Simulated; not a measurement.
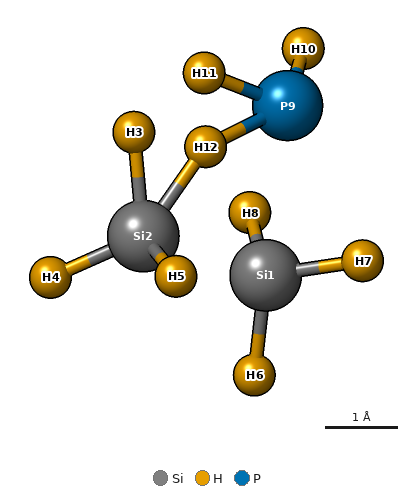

Fig. 1: The input geometry (ball-and-stick view, seen at a tilt; atoms are numbered from 1 in the order of the input). Bond lengths as drawn: H–P 1.42 to 1.54 Å and H–Si 1.46 to 1.55 Å.

# Run report: Si₂PH₉, geometry relaxation (part 1 of 2)

System: Si₂PH₉.
Method: RKS PBE/6-31G*.

The input holds or restrains some coordinates. It belongs to a series of runs on one base structure; here: pulled along the bonds that form and break, towards end A. Figures and captions count atoms from 1; the log counts them from 0 in places.

**What the program printed**
```
The last accepted step is kept in [file] (removed where the run ends without a failure and the disk answers)
Engine: dft, aarch64-unknown-linux-gnu
Functional definition: PBE
  parameter kappa = 0.804
  parameter beta = 0.06672455060314922
  exchange = pbe_x(kappa = kappa, mu = beta*pi^2/3)
  correlation = pbe_c(beta = beta)
1034 factors; their error is unknown
mean field evaluation 1: about -25166.1607 eV, gradient 2.0e1 eV
mean field evaluation 2: about -25160.5041 eV, gradient 3.9e1 eV
mean field evaluation 4: about -25167.8036 eV, gradient 3.5e0 eV
mean field evaluation 8: about -25167.8569 eV, gradient 1.3e-1 eV
mean field evaluation 16: about -25167.7778 eV, gradient 8.5e-5 eV
mean field -25167.77780408 eV, -924.8987749675 hartree, gradient 2.1e-5 eV, S^2 0.000000; 1 other end points of the search recorded, 0 dependent functions left out
the calculation of the forces begins
reference -25167.77784436 eV, -924.8987764477 hartree; 26, 26 occupied and 49, 49 virtual orbitals, 1034 factors
relax step   1: F+E_penalty+E_count = -25167.77780408 eV  Δ(F+E_penalty+E_count) = +0.000e0 eV  max|allowed force component| = 4.959e0 eV/Å  E_restraint = 32.59090018 eV  max|allowed force component, restraints' pulls added| = 3.610e1 eV/Å  Δτ_max = 0.0000 Å  (41 SCF iters, accepted)
  distance Si 0 - P 8 = 2.4800 Å
  distance H 11 - Si 1 = 1.5525 Å
  distance Si 0 - Si 1 = 2.5700 Å
  distance H 11 - P 8 = 1.5370 Å
these checks for a lower state are left out or cut short: starts, cluster_reference, orbital_swaps, neighbouring_geometries, increment
1034 factors; their error is unknown
mean field -25169.25881162 eV, -924.9532009906 hartree, gradient 6.7e-6 eV, S^2 0.000000; 0 other end points of the search recorded, 0 dependent functions left out
[... from here on the field's lines of each further geometry are left out, up to the last ...]
relax step   2: F+E_penalty+E_count = -25169.25881162 eV  Δ(F+E_penalty+E_count) = -1.481e0 eV  max|allowed force component| = 4.141e0 eV/Å  E_restraint = 15.92522361 eV  max|allowed force component, restraints' pulls added| = 2.137e1 eV/Å  Δτ_max = 0.1949 Å  (31 SCF iters, accepted)
relax step   3: F+E_penalty+E_count = -25169.90853670 eV  Δ(F+E_penalty+E_count) = -6.497e-1 eV  max|allowed force component| = 4.075e0 eV/Å  E_restraint = 5.92628229 eV  max|allowed force component, restraints' pulls added| = 1.340e1 eV/Å  Δτ_max = 0.1949 Å  (31 SCF iters, accepted)
relax step   4: F+E_penalty+E_count = -25170.79825814 eV  Δ(F+E_penalty+E_count) = -8.897e-1 eV  max|allowed force component| = 3.735e0 eV/Å  E_restraint = 1.63529735 eV  max|allowed force component, restraints' pulls added| = 6.997e0 eV/Å  Δτ_max = 0.1949 Å  (27 SCF iters, accepted)
relax step   5: F+E_penalty+E_count = -25172.08777682 eV  Δ(F+E_penalty+E_count) = -1.290e0 eV  max|allowed force component| = 3.012e0 eV/Å  E_restraint = 0.31632485 eV  max|allowed force component, restraints' pulls added| = 2.473e0 eV/Å  Δτ_max = 0.1947 Å  (25 SCF iters, accepted)
relax step   6: F+E_penalty+E_count = -25173.08912921 eV  Δ(F+E_penalty+E_count) = -1.001e0 eV  max|allowed force component| = 2.134e0 eV/Å  E_restraint = 0.14911298 eV  max|allowed force component, restraints' pulls added| = 2.134e0 eV/Å  Δτ_max = 0.1988 Å  (25 SCF iters, accepted)
relax step   7: F+E_penalty+E_count = -25173.82098124 eV  Δ(F+E_penalty+E_count) = -7.319e-1 eV  max|allowed force component| = 1.701e0 eV/Å  E_restraint = 0.12735730 eV  max|allowed force component, restraints' pulls added| = 1.586e0 eV/Å  Δτ_max = 0.1936 Å  (26 SCF iters, accepted)
relax step   8: F+E_penalty+E_count = -25174.35822354 eV  Δ(F+E_penalty+E_count) = -5.372e-1 eV  max|allowed force component| = 1.763e0 eV/Å  E_restraint = 0.08694243 eV  max|allowed force component, restraints' pulls added| = 1.209e0 eV/Å  Δτ_max = 0.1944 Å  (26 SCF iters, accepted)
relax step   9: F+E_penalty+E_count = -25174.57722651 eV  Δ(F+E_penalty+E_count) = -2.190e-1 eV  max|allowed force component| = 1.562e0 eV/Å  E_restraint = 0.06404963 eV  max|allowed force component, restraints' pulls added| = 8.550e-1 eV/Å  Δτ_max = 0.2000 Å  (24 SCF iters, accepted)
relax step  10: F+E_penalty+E_count = -25174.65925796 eV  Δ(F+E_penalty+E_count) = -8.203e-2 eV  max|allowed force component| = 1.372e0 eV/Å  E_restraint = 0.03890063 eV  max|allowed force component, restraints' pulls added| = 3.838e-1 eV/Å  Δτ_max = 0.2000 Å  (24 SCF iters, accepted)
relax step  11: F+E_penalty+E_count = -25174.69158459 eV  Δ(F+E_penalty+E_count) = -3.233e-2 eV  max|allowed force component| = 1.302e0 eV/Å  E_restraint = 0.03364714 eV  max|allowed force component, restraints' pulls added| = 2.556e-1 eV/Å  Δτ_max = 0.2000 Å  (25 SCF iters, accepted)
relax step  12: F+E_penalty+E_count = -25174.71094892 eV  Δ(F+E_penalty+E_count) = -1.936e-2 eV  max|allowed force component| = 1.254e0 eV/Å  E_restraint = 0.03181143 eV  max|allowed force component, restraints' pulls added| = 4.370e-1 eV/Å  Δτ_max = 0.1964 Å  (25 SCF iters, accepted)
relax step  13: F+E_penalty+E_count = -25174.73368145 eV  Δ(F+E_penalty+E_count) = -2.273e-2 eV  max|allowed force component| = 1.242e0 eV/Å  E_restraint = 0.02733044 eV  max|allowed force component, restraints' pulls added| = 1.784e-1 eV/Å  Δτ_max = 0.2000 Å  (23 SCF iters, accepted)
relax step  14: F+E_penalty+E_count = -25174.73832867 eV  Δ(F+E_penalty+E_count) = -4.647e-3 eV  max|allowed force component| = 1.184e0 eV/Å  E_restraint = 0.02496199 eV  max|allowed force component, restraints' pulls added| = 1.817e-1 eV/Å  Δτ_max = 0.1219 Å  (24 SCF iters, accepted)
relax step  15: F+E_penalty+E_count = -25174.74531165 eV  Δ(F+E_penalty+E_count) = -6.983e-3 eV  max|allowed force component| = 1.247e0 eV/Å  E_restraint = 0.02680741 eV  max|allowed force component, restraints' pulls added| = 3.487e-2 eV/Å  Δτ_max = 0.1223 Å  (23 SCF iters, accepted)
relax step  16: F+E_penalty+E_count = -25174.74472475 eV  Δ(F+E_penalty+E_count) = +5.869e-4 eV  max|allowed force component| = 1.432e0 eV/Å  E_restraint = 0.03556885 eV  max|allowed force component, restraints' pulls added| = 4.562e-1 eV/Å  Δτ_max = 0.1903 Å  (23 SCF iters, rejected (line search))
the calculation of the forces begins
reference -25174.74847001 eV, -925.1549422154 hartree; 26, 26 occupied and 49, 49 virtual orbitals, 1034 factors
relax step  17: F+E_penalty+E_count = -25174.74842781 eV  Δ(F+E_penalty+E_count) = -3.116e-3 eV  max|allowed force component| = 1.294e0 eV/Å  E_restraint = 0.02684107 eV  max|allowed force component, restraints' pulls added| = 9.797e-2 eV/Å  Δτ_max = 0.0927 Å  (23 SCF iters, accepted)
```

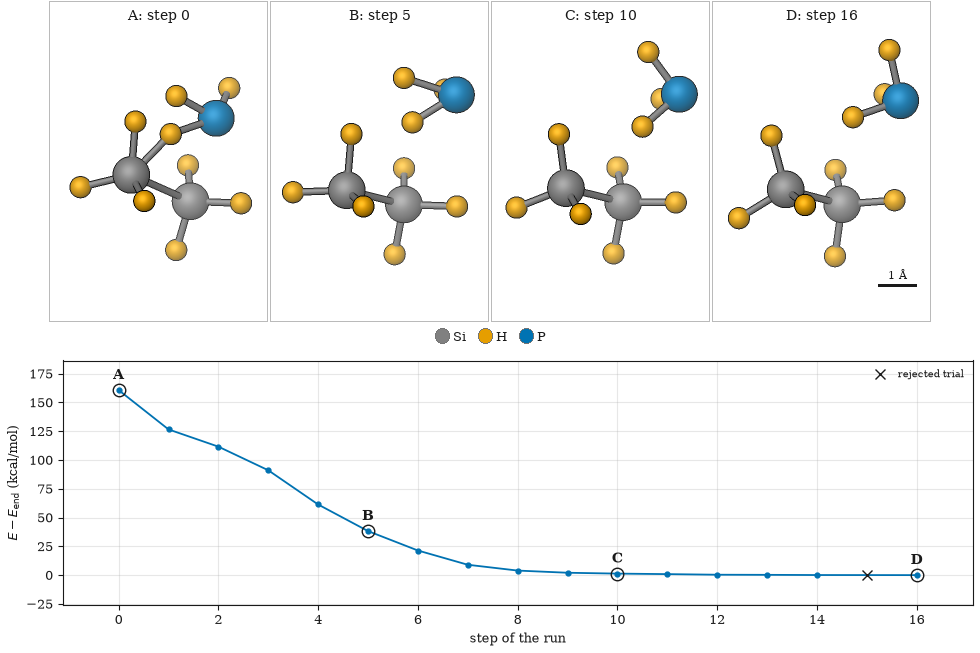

Fig. 2: Frames of the restrained relaxation (ball-and-stick view, seen at a tilt) above the curves, on which the letters mark them (the first geometry is step 0 here and step 1 in the log).

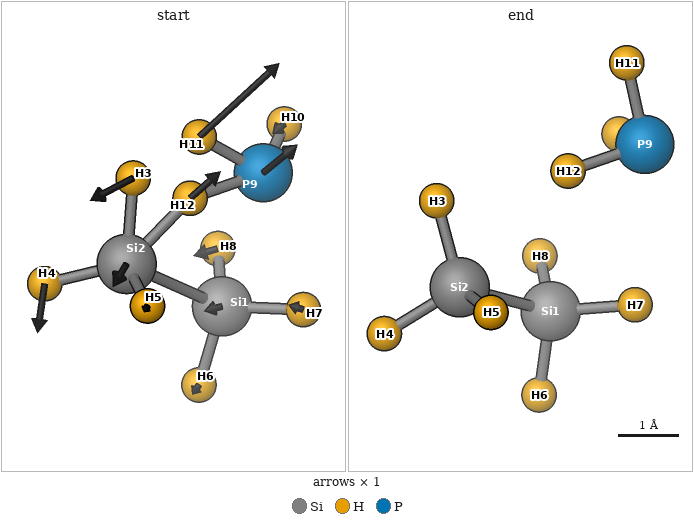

Fig. 3: Before (left) and after (right) the restrained relaxation, at one scale (ball-and-stick view, seen at a tilt). The black arrows give the displacements, at true length. After 16 geometry steps the energy has fallen by 160.7 kcal/mol. Largest force component: 5 eV/Å at the start, 1.3 eV/Å at the end. The line search rejected the trial step at point 15 (counted from 0) and went back. The largest move after the best rigid fit is that of H11, 1.84 Å. By element the largest moves are H 1.84 Å, P 0.83 Å, Si 0.49 Å. Among the contacts that change: Si2–H12 1.552 → 2.665 Å, Si1–Si2 2.570 → 2.259 Å, P9–H12 1.537 → 1.427 Å, Si1–H6 1.460 → 1.505 Å. Bonds break: Si2–H12 (1.55 → 2.67 Å). Among the angles that change: H11–P9–H12 41.2° → 92.1°, H10–P9–H12 140.8° → 92.9°, H10–P9–H11 109.4° → 92.4°. (Atoms are counted from 1 in the order of the input.)

```
  distance Si 0 - P 8 = 3.3941 Å
  distance H 11 - Si 1 = 2.6653 Å
  distance Si 0 - Si 1 = 2.2588 Å
  distance H 11 - P 8 = 1.4273 Å
1034 factors; their error is unknown
mean field -25174.74842781 eV, -925.1549406648 hartree, gradient 1.8e-5 eV, S^2 0.000000; 1 other end points of the search recorded, 0 dependent functions left out
the calculation of the forces begins
reference -25174.74847001 eV, -925.1549422154 hartree; 26, 26 occupied and 49, 49 virtual orbitals, 1034 factors
Total energy: -25174.74847001 eV, -925.1549422154 hartree
Atom 0 at     0.213250    -0.102281     0.222502 Å, force     0.278014    -0.095253    -1.260922 eV/Å
Atom 1 at     0.473947    -0.035020     2.465237 Å, force     0.299152     0.042065     1.293915 eV/Å
Atom 2 at    -0.567391    -0.829920     3.203150 Å, force     0.030734     0.008181    -0.021058 eV/Å
Atom 3 at     1.816657    -0.595304     2.857171 Å, force    -0.043335     0.026278    -0.032604 eV/Å
Atom 4 at     0.407725     1.381605     2.973574 Å, force    -0.004787    -0.060768    -0.035711 eV/Å
Atom 5 at     1.561387     0.052938    -0.428608 Å, force    -0.023801     0.004720    -0.001102 eV/Å
Atom 6 at    -0.665780     0.995347    -0.299285 Å, force     0.025487    -0.014373     0.002147 eV/Å
Atom 7 at    -0.346740    -1.422051    -0.227861 Å, force     0.015378     0.017697     0.017821 eV/Å
Atom 8 at    -3.101300     0.324229     0.815858 Å, force    -0.586013     0.065819    -0.076075 eV/Å
Atom 9 at    -2.871442    -0.937903     0.171059 Å, force    -0.002575     0.027293     0.020030 eV/Å
Atom 10 at    -4.143871    -0.222233     1.646287 Å, force     0.013660     0.012597    -0.022005 eV/Å
Atom 11 at    -2.107041     0.078493     1.809915 Å, force    -0.001913    -0.034256     0.115563 eV/Å
Dipole moment:    -0.003358    -0.164554     0.083690 e Å
```

**Trajectory as extended XYZ (Å, eV, eV/Å), 17 frames, from step=1 to step=17**
```
12
Properties=species:S:1:pos:R:3:forces:R:3 step=1 energy=-25167.77780
Si    0.0000    0.0000    0.0000    1.2286   0.0788   2.0471
Si    0.0000    0.0000    2.5700    4.9588   0.7956  -1.7767
H    -1.3148   -0.4067    3.0574   -0.0472  -0.2521   2.0723
H     1.0096   -0.9353    3.0574    0.3232  -0.6741   0.6737
H     0.3052    1.3420    3.0574   -0.0110   0.6326   0.4217
H     1.3768    0.0000   -0.4862    1.1224   0.0327  -0.7371
H    -0.6877    1.1914   -0.4862    0.2411   0.8324  -0.2487
H    -0.6877   -1.1914   -0.4862    0.3175  -0.9779  -0.1481
P    -2.3535    0.0000    0.7820   -4.4337   2.9773  -0.7648
H    -3.1199   -0.8853   -0.0213    0.3506  -1.0577   0.4546
H    -2.4033   -0.4268    2.1354   -3.9561  -1.3001   0.0027
H    -1.4553    0.0000    2.0293   -0.0942  -1.0876  -1.9966
12
Properties=species:S:1:pos:R:3:forces:R:3 step=2 energy=-25169.25881
Si    0.1264    0.0008    0.0420   -2.3004   0.1332   1.4538
Si    0.1621    0.0056    2.5396   -0.9646   0.7202  -1.9464
H    -1.2847   -0.3999    3.0632    1.6847   0.0838   1.0463
H     1.0286   -0.9518    3.0701    1.4884  -1.4311   1.1202
H     0.3105    1.3517    3.0628    0.3096   0.7801   0.3915
H     1.4067    0.0004   -0.4995    2.4995  -0.0349  -1.1539
H    -0.6754    1.1873   -0.4822    0.7659  -0.0715   0.1599
H    -0.6745   -1.1883   -0.4811    0.7422  -0.0093   0.2655
P    -2.5404    0.0374    0.8226   -3.3212   4.1410  -0.9432
H    -3.1251   -0.9031   -0.0229    0.5750  -1.7633   0.1200
H    -2.4497   -0.4438    2.1417   -3.9724  -1.8450   1.1567
H    -1.6151   -0.0085    1.9528    2.4935  -0.7032  -1.6705
12
Properties=species:S:1:pos:R:3:forces:R:3 step=3 energy=-25169.90854
Si    0.2196   -0.0016    0.0939   -4.0755   0.1992   0.4095
Si    0.3078    0.0169    2.4976   -3.3965   0.8856  -1.1459
H    -1.2474   -0.3967    3.0678    2.4147   0.1892   0.2606
H     1.0567   -0.9752    3.0875    1.8831  -1.7447   1.2884
H     0.3174    1.3620    3.0669    0.5139   0.6399   0.2902
H     1.4459   -0.0008   -0.5159    2.9423  -0.0742  -1.3245
H    -0.6611    1.1782   -0.4760    1.1703  -0.5191   0.4955
H    -0.6620   -1.1801   -0.4739    1.0953   0.4358   0.5818
P    -2.7237    0.0990    0.8467   -3.3796   3.5509  -0.8270
H    -3.1122   -0.9300   -0.0242    0.8824  -1.4927   0.2150
H    -2.5040   -0.4693    2.1572   -3.6729  -1.9473   1.2290
H    -1.7675   -0.0147    1.8812    3.6225  -0.1225  -1.4725
12
Properties=species:S:1:pos:R:3:forces:R:3 step=4 energy=-25170.79826
Si    0.2515   -0.0039    0.1375   -3.2460   0.2227  -0.9470
Si    0.4089    0.0321    2.4638   -3.7346   0.4678   0.0733
H    -1.1860   -0.3931    3.0644    2.4033   0.2353  -0.2609
H     1.0941   -1.0051    3.1104    1.5279  -1.2292   0.9397
H     0.3322    1.3735    3.0710    0.6207   0.4290   0.1619
H     1.4897   -0.0029   -0.5337    1.9383  -0.0811  -0.8201
H    -0.6335    1.1663   -0.4620    1.1460  -0.5439   0.6403
H    -0.6367   -1.1699   -0.4582    1.0484   0.4544   0.7104
P    -2.9063    0.1666    0.8554   -2.8171   1.7419  -0.1649
H    -3.0873   -0.9559   -0.0182    0.8897  -0.6141   0.5117
H    -2.5776   -0.5031    2.1716   -3.0771  -1.3936   0.5772
H    -1.8795   -0.0168    1.8070    3.3004   0.3107  -1.4216
```

A run of the PBE/6-31G* relaxation behind this (12 atoms in its input) took 44 s on one thread of Arm Neoverse V2, with a peak memory of 0.13 GiB. The command was `dft run input.yaml --threads 1 --pin off --max-ram 2048MiB --backend cpu --events-out ev --progress --plain --runs-dir out`. The host was shared with other jobs. The program was a development build.
